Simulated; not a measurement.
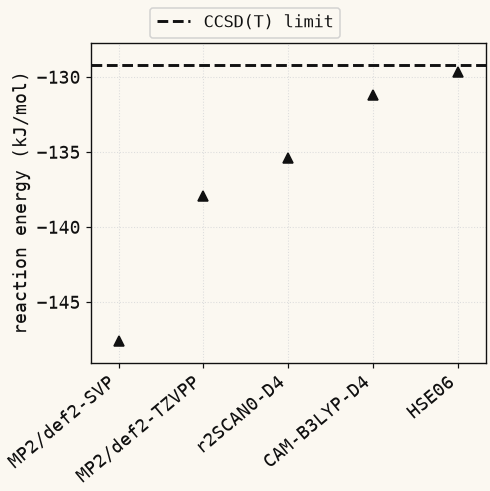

Electronic reaction energy of CH₇BO₂Si (C[SiH](O)BO) + HCl (Cl) → BH₂OCl (OBCl) + CH₆OSi (C[SiH2]O) (SMILES in brackets) at several levels (functionals in def2-TZVPP unless a basis is named), isolated molecules at PBE0-D4 triple-zeta geometries, minima by their frequencies, no zero-point or thermal terms. The line is frozen-core CCSD(T) at the basis limit (MP2 extrapolated from triple and quadruple zeta, plus CCSD(T) less MP2 in a smaller set). No dispersion term is added to HSE06. The distance of MP2/def2-SVP and MP2/def2-TZVPP to the limit includes basis error.

Q: What do zero-point energy and temperature add?

A: Zero-point change 5.7 kJ/mol; at 298.15 K and 1 bar the CCSD(T) limit plus thermal terms gives an enthalpy of reaction of −127.7 and a free energy of −130.1 kJ/mol (harmonic PBE0-D4 modes, ideal gas).

Q: What range do the values span, the line included?

A: From −147.6 kJ/mol (MP2/def2-SVP) to −129.2 kJ/mol (CCSD(T) limit).

Known limits of this run: one conformer of each flexible molecule.
